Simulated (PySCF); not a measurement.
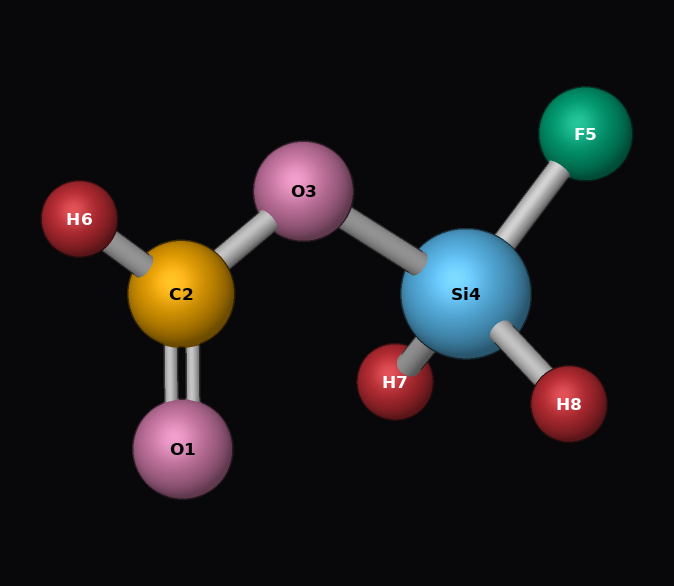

The questions are on Mulliken charges. Computed geometry: PBE0-D3(BJ)/def2-SVP optimisation. No frequency run is at hand to confirm it as a minimum. Level of theory: PBE0/6-31G, gas phase (PySCF 2.14.0).

Give the Mulliken charges atom by atom.

```
atom  value (e)
  O1      −0.39
  C2       0.38
  O3      −0.64
 Si4       1.14
  F5      −0.46
  H6       0.20
  H7      −0.11
  H8      −0.11
```

Mulliken values depend strongly on the basis set and can even reverse the polarity of a bond.

Cost: the PBE0/6-31G NMR shielding run behind this (8 atoms in its input) took 3.9 s on one thread of Arm Neoverse V1, with a peak memory of 0.36 GiB. The host was shared, so the time is rough.
